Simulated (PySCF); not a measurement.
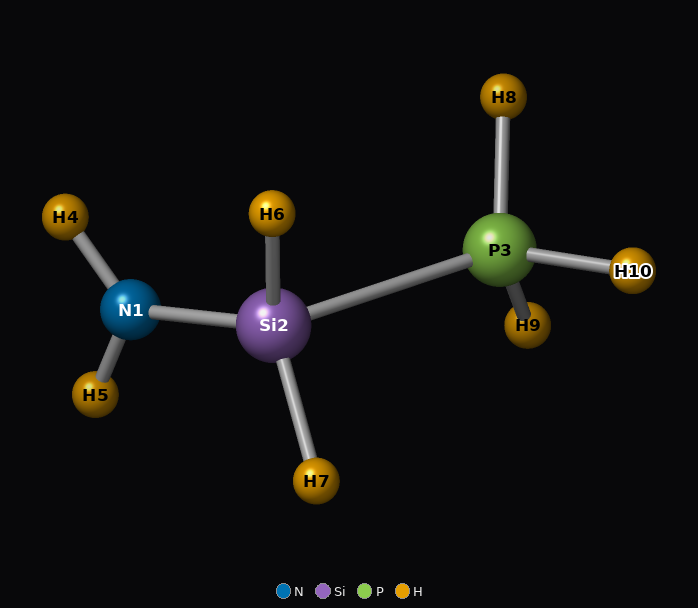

The species has charge +1 and is a spin singlet. The computed structure is the end point of a PBE0-D3(BJ)/def2-SVP optimisation. No frequency run is at hand to confirm it as a minimum. Properties computed with B3LYP/pcJ-1 indirect spin-spin coupling, non-relativistic, gas phase (PySCF 2.14.0). Isotopes: 1H, 15N, 31P, 29Si.

Give the spin–spin coupling constants of these pairs, with the number of bonds between them: N1/H5, Si2/H7, Si2/H5, Si2/H9, Si2/H8, Si2/H4, P3/H6, N1/H10.

| pair | bonds apart | J (Hz) |
| --- | --- | --- |
| N1, H5 | 1 | −92.5 |
| Si2, H7 | 1 | −316.6 |
| Si2, H5 | 2 | −6.7 |
| Si2, H9 | 2 | −0.5 |
| Si2, H8 | 2 | −0.6 |
| Si2, H4 | 2 | −6.8 |
| P3, H6 | 2 | 75.3 |
| N1, H10 | 3 | −3.1 |

Time and hardware: the B3LYP/pcJ-1 indirect spin-spin coupling run behind this (10 atoms in its input) took 17 s (wall time) on one thread of Intel Xeon Platinum 8259CL, with a peak memory of 0.77 GiB. The host was shared with other jobs, which can slow a run.
